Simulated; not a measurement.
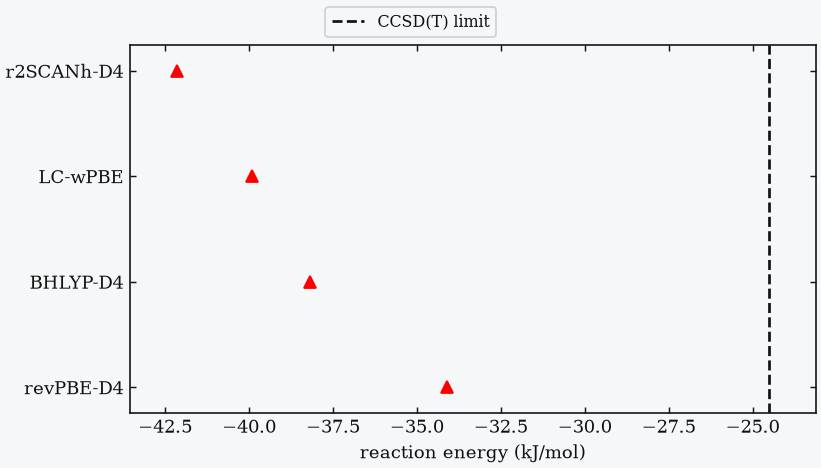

Electronic reaction energy of C₃H₈Cl₃NTi (CC[N](C)[Ti]([Cl])([Cl])[Cl]) + HCl (Cl) → TiCl₄ ([Cl][Ti]([Cl])([Cl])[Cl]) + C₃H₉N (CCNC) (SMILES in brackets) at several levels (functionals in def2-TZVPP unless a basis is named), isolated molecules at PBE0-D4 triple-zeta geometries, minima by their frequencies, no zero-point or thermal terms. The line is frozen-core CCSD(T) at the basis limit (MP2 extrapolated from triple and quadruple zeta, plus CCSD(T) less MP2 in a smaller set). No dispersion term is added to LC-wPBE.

**What range do the values span, the line included?**

From −42.1 kJ/mol (r2SCANh-D4) to −24.5 kJ/mol (CCSD(T) limit).

**Give the values.**

| level | kJ/mol | less CCSD(T) limit |
| --- | --- | --- |
| r2SCANh-D4 | −42.1 | −17.6 |
| LC-wPBE | −39.9 | −15.4 |
| BHLYP-D4 | −38.2 | −13.7 |
| revPBE-D4 | −34.1 | −9.6 |
| CCSD(T) limit | −24.5 | 0.0 |

Known limits of this run: no scalar relativity up to krypton; outer-core shells are correlated without core-valence functions, which makes the correlated values less sure; one conformer of each flexible molecule.
